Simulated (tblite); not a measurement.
# C2H3FHfO2 (SMILES C#[C][Hf]([OH])([OH])[F]) at GFN1-xTB (ALPB hexane)

Aim: the adiabatic electron affinity of C2H3FHfO2 at GFN1-xTB (ALPB hexane), from 2 runs. 

Program for the calculation: tblite 0.8.0.

4 further runs of the same task are left out: 4 set aside as unsound or not needed.

## 1. Starting point

The species is C2H3FHfO2 (9 atoms), meant as a singlet with charge 0. SMILES: `C#[C][Hf]([OH])([OH])[F]`. Geometry: embedded from SMILES. This is one conformer, not always the lowest. The run starts from this shape.

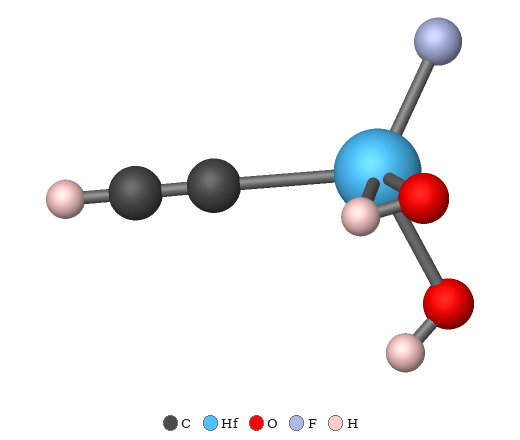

Viewed from a chosen angle; carbon dark grey, hafnium blue, oxygen red, fluorine light blue, hydrogen pink.

## 2. A geometry optimisation at GFN1-xTB (ALPB hexane)

calc.py reads:

```python
import json
import numpy as np
from tblite.interface import Calculator
from rdkit import Chem
from rdkit.Chem import AllChem
from scipy.optimize import minimize

mol = Chem.AddHs(Chem.MolFromSmiles('C#[C][Hf]([OH])([OH])[F]'))
AllChem.EmbedMolecule(mol, randomSeed=6963)
symbols = [a.GetSymbol() for a in mol.GetAtoms()]
numbers = np.array([a.GetAtomicNum() for a in mol.GetAtoms()])
positions = mol.GetConformer().GetPositions() / 0.529177210903

calc = Calculator("GFN1-xTB", numbers, positions, charge=0, uhf=0)
calc.set("verbosity", 0)
calc.add("alpb-solvation", "hexane")
last, frames, energies, grads = [None], [], [], []

def fun(x):
    calc.update(x.reshape(-1, 3))
    last[0] = calc.singlepoint(last[0])
    return float(last[0].get('energy')), last[0].get('gradient').ravel()

def show(x):
    e, g = fun(x)
    frames.append(x.reshape(-1, 3).tolist())
    energies.append(e)
    grads.append(g.reshape(-1, 3).tolist())
    print(f"{len(energies) - 1:4d} {e:16.9f} {np.abs(g).max():12.3e} {np.linalg.norm(g):12.3e}")

print("step      energy/Eh       max grad     grad norm")
show(positions.ravel())
opt = minimize(fun, positions.ravel(), jac=True, method="BFGS", callback=show, options={"gtol": 0.001, "maxiter": 200})
print("converged:", opt.success, "-", opt.message)
fun(opt.x)
wfn = last[0]
final = opt.x.reshape(-1, 3)
print("final geometry (angstrom)")
for s, p in zip(symbols, final * 0.529177210903):
    print(f"{s:<2} {p[0]:12.6f} {p[1]:12.6f} {p[2]:12.6f}")
print(f"E(total): {wfn.get('energy'):.8f} Eh")
eps = np.atleast_2d(wfn.get("orbital-energies")) * 27.211386
occ = np.atleast_2d(wfn.get("orbital-occupations"))
filled = occ.sum(axis=0) if eps.shape[0] == 1 else occ[0]
homo = np.nonzero(filled > 0.5)[0].max()
print("  MO   occupation   energy/eV")
for i in range(max(0, homo - 4), min(eps.shape[1], homo + 5)):
    print(f"{i + 1:4d} {filled[i]:10.4f} {eps[0, i]:12.4f}")
mu = wfn.get("dipole") * 2.541746
print(f"Dipole moment: {np.linalg.norm(mu):.4f} D, components " + " ".join(f"{c:.4f}" for c in mu))
q = wfn.get("charges")
print("Charges:", " ".join(f"{s}{i + 1}={c:+.4f}" for i, (s, c) in enumerate(zip(symbols, q))))
out = {k: np.asarray(wfn.get(k)).tolist() for k in ("energy", "gradient", "charges", "dipole", "orbital-energies", "orbital-occupations")}
out.update(symbols=symbols, positions=(positions * 0.529177210903).tolist(), final=final.tolist(), frames=frames, step_energies=energies, grads=grads, success=bool(opt.success))
json.dump(out, open("results.json", "w"))
```

Launch:

```sh
$ python calc.py
```

The program printed:

```text
[18:04:26] UFFTYPER: Unrecognized atom type: Hf3 (2)
step      energy/Eh       max grad     grad norm
   0    -21.437964368    5.389e-02    1.323e-01
   1    -21.452831809    5.755e-02    1.220e-01
   2    -21.480108473    6.721e-02    1.311e-01
   3    -21.532674664    6.531e-02    1.371e-01
   4    -21.564738166    6.032e-02    1.005e-01
   5    -21.579592436    3.952e-02    7.383e-02
   6    -21.583883129    3.634e-02    6.777e-02
   7    -21.589978367    5.503e-02    8.145e-02
   8    -21.596412816    4.356e-02    7.546e-02
   9    -21.601939227    2.863e-02    6.459e-02
  10    -21.605665704    3.146e-02    5.560e-02
  11    -21.606947445    1.330e-02    2.496e-02
  12    -21.607486125    7.010e-03    1.415e-02
  13    -21.607855989    9.493e-03    2.150e-02
  14    -21.608358454    1.457e-02    3.020e-02
  15    -21.609099185    1.494e-02    3.455e-02
  16    -21.609954787    1.416e-02    2.972e-02
  17    -21.610706209    8.905e-03    1.767e-02
  18    -21.611055196    5.260e-03    1.173e-02
  19    -21.611218101    3.837e-03    9.791e-03
  20    -21.611348702    3.124e-03    8.918e-03
  21    -21.611494520    5.919e-03    1.098e-02
  22    -21.611732174    9.260e-03    1.506e-02
  23    -21.612104943    1.122e-02    1.912e-02
  24    -21.612564529    1.003e-02    2.011e-02
  25    -21.612852457    5.933e-03    1.312e-02
  26    -21.613007987    3.799e-03    8.928e-03
  27    -21.613056958    5.598e-03    1.167e-02
  28    -21.613133841    4.549e-03    8.137e-03
  29    -21.613266455    3.357e-03    6.681e-03
  30    -21.613477356    4.431e-03    1.004e-02
  31    -21.613705665    6.677e-03    1.445e-02
  32    -21.613826811    5.400e-03    1.221e-02
  33    -21.613986759    3.271e-03    8.195e-03
  34    -21.614117825    3.339e-03    7.560e-03
  35    -21.614324997    4.889e-03    8.921e-03
  36    -21.614620973    5.969e-03    9.791e-03
  37    -21.614715381    4.922e-03    8.194e-03
  38    -21.614840485    2.701e-03    6.551e-03
  39    -21.614914022    2.752e-03    6.420e-03
  40    -21.615031241    2.913e-03    8.872e-03
  41    -21.615214593    5.481e-03    1.051e-02
  42    -21.615466823    7.689e-03    1.351e-02
  43    -21.615693203    6.824e-03    1.116e-02
  44    -21.615884069    2.837e-03    7.628e-03
  45    -21.615945824    2.082e-03    5.669e-03
  46    -21.615978479    2.454e-03    6.444e-03
  47    -21.616035389    2.942e-03    7.364e-03
  48    -21.616130775    3.492e-03    8.433e-03
  49    -21.616264060    4.089e-03    9.792e-03
  50    -21.616351027    3.217e-03    8.117e-03
  51    -21.616444771    3.114e-03    7.146e-03
  52    -21.616551044    2.460e-03    4.657e-03
  53    -21.616584883    3.577e-03    6.822e-03
  54    -21.616630175    1.583e-03    2.975e-03
  55    -21.616646191    8.584e-04    1.675e-03
converged: True - Optimization terminated successfully.
final geometry (angstrom)
C      2.719539    -0.335765    -0.188958
C      1.508107    -0.339595    -0.222177
Hf    -0.707084    -0.170691    -0.077541
O     -1.291710     1.227866    -1.151129
O     -1.141902    -0.081697     1.725554
F     -1.446348    -1.701727    -0.744051
H      3.783585    -0.339651    -0.163588
H     -1.812702     1.777865    -1.738364
H     -1.611484    -0.036606     2.560253
E(total): -21.61664619 Eh
  MO   occupation   energy/eV
  13     2.0000     -12.8506
  14     2.0000     -12.7576
  15     2.0000     -11.8526
  16     2.0000     -11.6327
  17     2.0000     -11.6271
  18     0.0000      -7.6413
  19     0.0000      -7.3884
  20     0.0000      -6.7900
  21     0.0000      -6.4592
Dipole moment: 3.8946 D, components -2.4904 2.7415 1.2042
Charges: C1=-0.0499 C2=-0.2467 Hf3=+1.3753 O4=-0.7031 O5=-0.7024 F6=-0.4611 H7=+0.0363 H8=+0.3760 H9=+0.3757
```

Wall time 1.2 s (1 thread of AMD EPYC 7R43 (Zen 3), shared host); peak memory 0.14 GiB.

Step by step:

```
step  energy from the first frame kept (eV)  largest force (eV/Å)
   0                                 0.0000                3.9322
   3                                -2.5772                3.6085
   6                                -3.9707                2.0995
   9                                -4.4620                2.0312
  12                                -4.6129                0.4163
  15                                -4.6568                0.7751
  18                                -4.7100                0.2770
  21                                -4.7220                0.3667
  24                                -4.7511                0.5404
  27                                -4.7645                0.2997
  30                                -4.7760                0.2829
  33                                -4.7898                0.2338
  36                                -4.8071                0.3074
  39                                -4.8150                0.1517
  42                                -4.8301                0.4506
  45                                -4.8431                0.1444
  48                                -4.8482                0.2210
  51                                -4.8567                0.1768
  54                                -4.8617                0.1050
  55                                -4.8622                0.0497
```

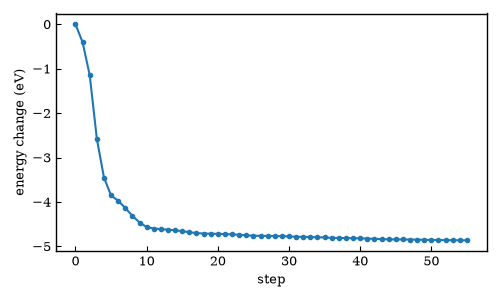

Energy along the run.

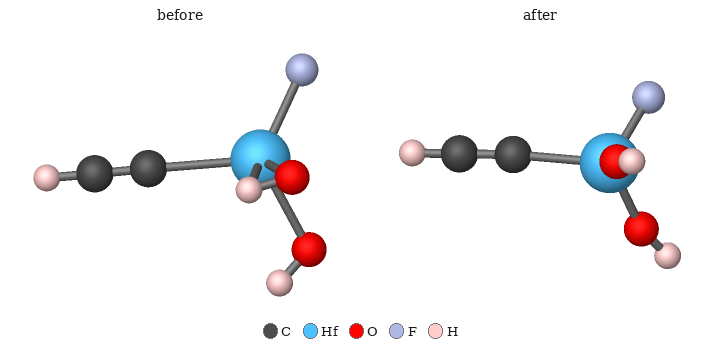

Before and after, at one scale.

After the run. Bond lengths: C1–C2 1.212 Å, C2–Hf3 2.226 Å, Hf3–O4 1.858 Å, Hf3–O5 1.857 Å, Hf3–F6 1.826 Å, C1–H7 1.064 Å, O4–H8 0.959 Å, O5–H9 0.959 Å. Angles: C1–C2–Hf3 173.0°, C2–Hf3–O4 109.4°, C2–Hf3–O5 107.4°, C2–Hf3–F6 108.4°, O4–Hf3–O5 116.8°, O4–Hf3–F6 107.0°, O5–Hf3–F6 107.4°, C2–C1–H7 179.6°, Hf3–O4–H8 163.2°, Hf3–O5–H9 164.2°.

## 3. The doublet anion, same level

xtb_job.py reads:

```python
# GFN1-xTB geometry optimisation
import json
import numpy as np
from tblite.interface import Calculator
from rdkit import Chem
from rdkit.Chem import AllChem
from scipy.optimize import minimize

m = Chem.AddHs(Chem.MolFromSmiles('C#[C][Hf]([OH])([OH])[F]'))
AllChem.EmbedMolecule(m, randomSeed=4646)
symbols = [a.GetSymbol() for a in m.GetAtoms()]
numbers = np.array([a.GetAtomicNum() for a in m.GetAtoms()])
positions = m.GetConformer().GetPositions() / 0.5291772

tb = Calculator("GFN1-xTB", numbers, positions, charge=-1, uhf=1)
tb.set("verbosity", 0)
tb.add("alpb-solvation", "hexane")
last, frames, energies, grads = [None], [], [], []

def fun(x):
    tb.update(x.reshape(-1, 3))
    last[0] = tb.singlepoint(last[0])
    return float(last[0].get('energy')), last[0].get('gradient').ravel()

def show(x):
    e, g = fun(x)
    frames.append(x.reshape(-1, 3).tolist())
    energies.append(e)
    grads.append(g.reshape(-1, 3).tolist())
    print(f"{len(energies) - 1:4d} {e:16.9f} {np.abs(g).max():12.3e} {np.linalg.norm(g):12.3e}")

print("step      energy/Eh       max grad     grad norm")
show(positions.ravel())
opt = minimize(fun, positions.ravel(), jac=True, method="BFGS", callback=show, options={"gtol": 0.001, "maxiter": 200})
print("converged:", opt.success, "-", opt.message)
fun(opt.x)
wfn = last[0]
final = opt.x.reshape(-1, 3)
print("final geometry (angstrom)")
for s, p in zip(symbols, final * 0.529177210903):
    print(f"{s:<2} {p[0]:12.6f} {p[1]:12.6f} {p[2]:12.6f}")
print(f"Total energy: {wfn.get('energy'):.8f} Eh")
eps = np.atleast_2d(wfn.get("orbital-energies")) * 27.211386
occ = np.atleast_2d(wfn.get("orbital-occupations"))
filled = occ.sum(axis=0) if eps.shape[0] == 1 else occ[0]
homo = np.nonzero(filled > 0.5)[0].max()
print(f"HOMO {eps[0, homo]:.4f} eV")
if homo + 1 < eps.shape[1]:
    print(f"LUMO {eps[0, homo + 1]:.4f} eV, gap {eps[0, homo + 1] - eps[0, homo]:.4f} eV")
mu = wfn.get("dipole") * 2.541746
print(f"dipole: {np.linalg.norm(mu):.4f} D, components " + " ".join(f"{c:.4f}" for c in mu))
q = wfn.get("charges")
print("Charges:", " ".join(f"{s}{i + 1}={c:+.4f}" for i, (s, c) in enumerate(zip(symbols, q))))
out = {k: np.asarray(wfn.get(k)).tolist() for k in ("energy", "gradient", "charges", "dipole", "orbital-energies", "orbital-occupations")}
out.update(symbols=symbols, positions=(positions * 0.529177210903).tolist(), final=final.tolist(), frames=frames, step_energies=energies, grads=grads, success=bool(opt.success))
json.dump(out, open("results.json", "w"))
```

Launch:

```sh
$ python xtb_job.py
```

The program printed:

```text
[18:04:25] UFFTYPER: Unrecognized atom type: Hf3 (2)
step      energy/Eh       max grad     grad norm
   0    -21.766381537    3.416e-02    8.584e-02
   1    -21.771866193    3.242e-02    6.966e-02
   2    -21.779389769    5.461e-02    8.503e-02
   3    -21.792619905    6.037e-02    9.483e-02
   4    -21.805855105    3.204e-02    5.459e-02
   5    -21.807830257    2.228e-02    3.565e-02
   6    -21.810057061    1.864e-02    2.812e-02
   7    -21.812898945    2.570e-02    3.817e-02
   8    -21.814389213    1.931e-02    3.718e-02
   9    -21.816489163    1.409e-02    2.629e-02
  10    -21.817357887    1.178e-02    1.883e-02
  11    -21.817825837    8.941e-03    1.720e-02
  12    -21.818489659    1.100e-02    1.528e-02
  13    -21.818857869    7.338e-03    1.186e-02
  14    -21.819032009    4.234e-03    8.405e-03
  15    -21.819144067    4.066e-03    8.276e-03
  16    -21.819281934    5.735e-03    1.028e-02
  17    -21.819494987    7.078e-03    1.247e-02
  18    -21.819738711    5.382e-03    1.249e-02
  19    -21.819893625    5.639e-03    9.359e-03
  20    -21.820016450    4.233e-03    6.738e-03
  21    -21.820093388    3.143e-03    6.009e-03
  22    -21.820146374    2.205e-03    4.724e-03
  23    -21.820171320    1.293e-03    3.563e-03
  24    -21.820189970    1.298e-03    3.553e-03
  25    -21.820219918    2.773e-03    4.778e-03
  26    -21.820269581    4.043e-03    6.485e-03
  27    -21.820347512    4.549e-03    7.905e-03
  28    -21.820432440    4.130e-03    7.571e-03
  29    -21.820474053    2.941e-03    4.615e-03
  30    -21.820497130    1.217e-03    2.307e-03
  31    -21.820503579    1.036e-03    1.935e-03
  32    -21.820511652    1.000e-03    2.023e-03
  33    -21.820520296    1.334e-03    2.594e-03
  34    -21.820533797    1.203e-03    3.038e-03
  35    -21.820555129    2.126e-03    4.045e-03
  36    -21.820586630    2.621e-03    4.063e-03
  37    -21.820617214    2.085e-03    3.779e-03
  38    -21.820633295    1.671e-03    2.597e-03
  39    -21.820643470    1.459e-03    2.234e-03
  40    -21.820650634    1.184e-03    2.299e-03
  41    -21.820662645    1.206e-03    2.381e-03
  42    -21.820680394    1.025e-03    2.375e-03
  43    -21.820692177    1.000e-03    2.092e-03
  44    -21.820697629    7.752e-04    1.593e-03
converged: True - Optimization terminated successfully.
final geometry (angstrom)
C      2.511516     0.178489     0.791463
C      1.326700     0.110572     0.512749
Hf    -0.804548    -0.054717    -0.179562
O     -1.121934    -1.853577    -0.889008
O     -1.206436     1.513961    -1.281755
F     -1.909967     0.107753     1.467415
H      3.545550     0.251354     1.045528
H     -1.148955    -2.696026    -0.429434
H     -1.191927     2.442191    -1.037397
Total energy: -21.82069763 Eh
HOMO -3.5637 eV
LUMO -3.2951 eV, gap 0.2687 eV
dipole: 2.0307 D, components 1.9777 -0.0286 -0.4599
Charges: C1=-0.1662 C2=-0.3187 Hf3=+1.0501 O4=-0.7759 O5=-0.7757 F6=-0.5936 H7=-0.0212 H8=+0.3008 H9=+0.3005
```

Run time: 1.1 s. Hardware: 1 thread of AMD EPYC 7R43 (Zen 3), shared host; peak memory 0.14 GiB.

Steps, from the record of the run:

| step | energy from the first frame kept (eV) | largest force (eV/Å) |
| --- | --- | --- |
| 0 | 0.0000 | 2.3902 |
| 2 | -0.3540 | 2.8671 |
| 4 | -1.0741 | 1.7021 |
| 6 | -1.1885 | 0.9837 |
| 8 | -1.3064 | 1.0332 |
| 10 | -1.3871 | 0.7069 |
| 12 | -1.4179 | 0.5860 |
| 14 | -1.4327 | 0.2360 |
| 16 | -1.4395 | 0.3034 |
| 18 | -1.4519 | 0.3006 |
| 20 | -1.4595 | 0.2413 |
| 22 | -1.4630 | 0.1267 |
| 24 | -1.4642 | 0.0870 |
| 26 | -1.4664 | 0.2119 |
| 28 | -1.4708 | 0.2139 |
| 30 | -1.4726 | 0.0661 |
| 32 | -1.4730 | 0.0536 |
| 34 | -1.4736 | 0.0708 |
| 36 | -1.4750 | 0.1491 |
| 38 | -1.4763 | 0.0862 |
| 40 | -1.4767 | 0.0634 |
| 42 | -1.4775 | 0.0626 |
| 44 | -1.4780 | 0.0457 |

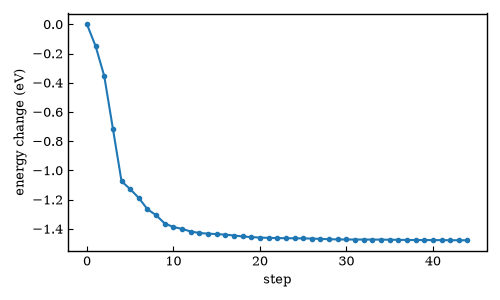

Energy along the run.

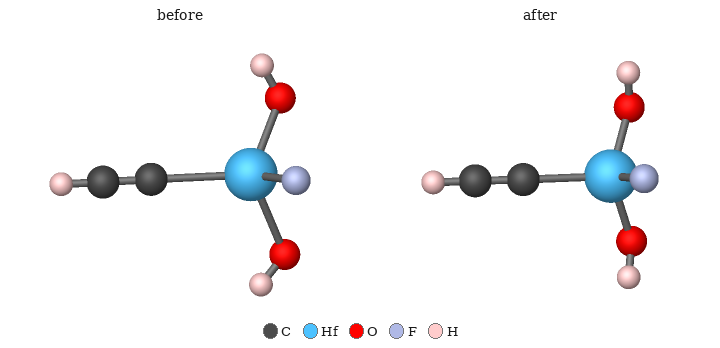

Before and after, at one scale.

After the run. Bond lengths: C1–C2 1.219 Å, C2–Hf3 2.247 Å, Hf3–O4 1.960 Å, Hf3–O5 1.959 Å, Hf3–F6 1.990 Å, C1–H7 1.067 Å, O4–H8 0.960 Å, O5–H9 0.960 Å. Angles: C1–C2–Hf3 175.1°, C2–Hf3–O4 109.4°, C2–Hf3–O5 108.0°, C2–Hf3–F6 105.4°, O4–Hf3–O5 119.9°, O4–Hf3–F6 106.5°, O5–Hf3–F6 106.6°, C2–C1–H7 179.1°, Hf3–O4–H8 129.6°, Hf3–O5–H9 128.9°.

## 4. Summary of results

Level: GFN1-xTB (ALPB hexane).

| quantity | value |
| --- | --- |
| first shape: total energy at the end | -21.61665 Eh |
| first shape: dipole moment | 3.89 D |
| first shape: HOMO energy | -11.63 eV |
| first shape: LUMO energy | -7.64 eV |
| first shape: HOMO–LUMO gap | 3.99 eV |
| doublet anion: total energy at the end | -21.82070 Eh |
| doublet anion: HOMO energy (as the program lists it) | -3.56 eV |
| doublet anion: LUMO energy (as the program lists it) | -3.30 eV |
| adiabatic electron affinity (to the doublet anion, no zero-point term) | 5.553 eV |

In words: xTB total energies overstate such differences by several eV unless an empirical shift is taken off; none is applied here. The adiabatic electron affinity (to the doublet anion, no zero-point term) is 5.55 eV (536 kJ/mol). The optimisation (first shape) took 55 steps and changed the energy by -4.862 eV. Mulliken charges (first shape) run from -0.70 on O4 to +1.38 on Hf3. The optimisation (doublet anion) took 44 steps and changed the energy by -1.478 eV.
